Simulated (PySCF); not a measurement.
Geometry relaxation, with input and output: SiCl3

SiCl3, multiplicity 2, SMILES Cl[Si](Cl)Cl, computed with PBE0-D3(BJ)/def2-SVP geometry optimisation, gas phase (PySCF 2.14.0).

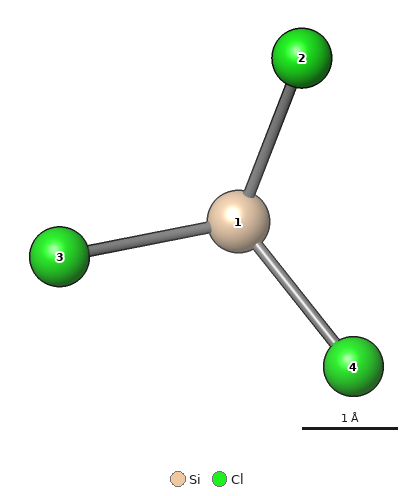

**Figure 1.** The starting structure (ball-and-stick view, seen on its broad side; atoms are numbered from 1 in the order of the input). Bond lengths as drawn: Cl–Si 2.03 Å.

### The input
```
{"job": {"xc": "PBE0", "basis": "def2-SVP", "d3": "d3bj", "grid": 1, "kind": "geom"}, "charge": 0, "multiplicity": 2}
Si     0.780341     0.282862    -0.163370
Cl     1.581313    -0.758473    -1.704897
Cl     0.723783     2.253109    -0.629108
Cl     1.903343     0.008207     1.499728
```

The first line tells a small driver script what to run in PySCF; the rest is the geometry in Å.

Run on 1 CPU thread, shared host.

Run as:
```bash
OMP_NUM_THREADS=1 python <driver script> task.json out
```

### The program's output
```
step   0  E = -1669.10199116  max force = 0.013876
step   1  E = -1669.10313440  max force = 0.005562
step   2  E = -1669.10330190  max force = 0.000543
step   3  E = -1669.10330098  max force = 0.000240
optimisation converged
```

### Trajectory as extended XYZ (Å, eV, eV/Å), 4 frames, from step=0 to step=3
```
4
Properties=species:S:1:pos:R:3:forces:R:3 step=0 energy=-45418.57859
Si    0.7803    0.2829   -0.1634   -0.7135  -0.2593   0.1425
Cl    1.5813   -0.7585   -1.7049    0.3184  -0.3355  -0.5317
Cl    0.7238    2.2531   -0.6291    0.0096   0.6920  -0.1679
Cl    1.9033    0.0082    1.4997    0.3855  -0.0971   0.5571
4
Properties=species:S:1:pos:R:3:forces:R:3 step=1 energy=-45418.60970
Si    0.7465    0.2704   -0.1704    0.2860   0.0925  -0.0815
Cl    1.6370   -0.7528   -1.7358   -0.1176   0.1123   0.1819
Cl    0.7306    2.2901   -0.6310   -0.0181  -0.2218   0.0654
Cl    1.8745   -0.0229    1.5394   -0.1503   0.0170  -0.1657
4
Properties=species:S:1:pos:R:3:forces:R:3 step=2 energy=-45418.61426
Si    0.7570    0.2740   -0.1810    0.0214   0.0074  -0.0174
Cl    1.6497   -0.7375   -1.7373   -0.0057   0.0192   0.0253
Cl    0.7363    2.2878   -0.6177    0.0041  -0.0279   0.0183
Cl    1.8458   -0.0392    1.5383   -0.0198   0.0014  -0.0261
4
Properties=species:S:1:pos:R:3:forces:R:3 step=3 energy=-45418.61423
Si    0.7562    0.2732   -0.1901   -0.0121  -0.0079  -0.0044
Cl    1.6675   -0.7190   -1.7452    0.0051  -0.0003  -0.0089
Cl    0.7407    2.2909   -0.5980    0.0017   0.0123   0.0042
Cl    1.8243   -0.0600    1.5359    0.0052  -0.0041   0.0090
```

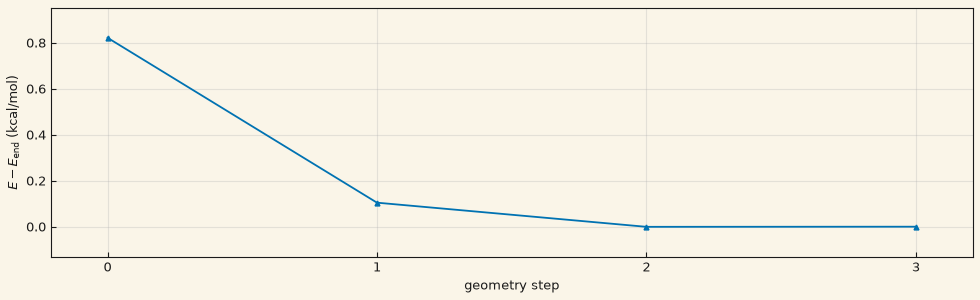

**Figure 2.** Progress of the relaxation, step by step (steps are counted from 0).

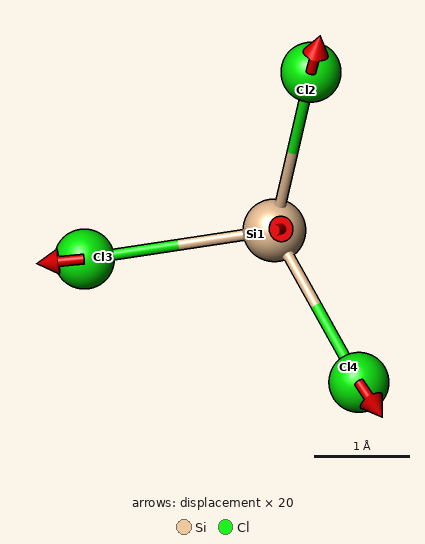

**Figure 3.** The starting structure with the displacements as red arrows, magnified 20 times (ball-and-stick view, seen at a tilt). The two geometries are laid on each other by the best rigid fit. Cl3 moves most after the best rigid fit: 0.026 Å. Largest moves by element: Cl 0.026 Å, Si 0.022 Å. Among the contacts that change: Si1–Cl2 2.025 → 2.057 Å. After 3 geometry steps the energy has fallen by 0.82 kcal/mol. The largest force component goes from 0.71 to 0.012 eV/Å. (Atoms are counted from 1 in the order of the input.)

### Results in brief

- outcome: converged
- total energy: −1669.103301 hartree
- ⟨S²⟩: 0.752
- dipole moment: 0.76 D
- point group: C3v
- wall time: 10 s
- peak memory: 0.48 GiB

Hardware: one thread of Arm Neoverse V2. The machine was shared with other jobs.
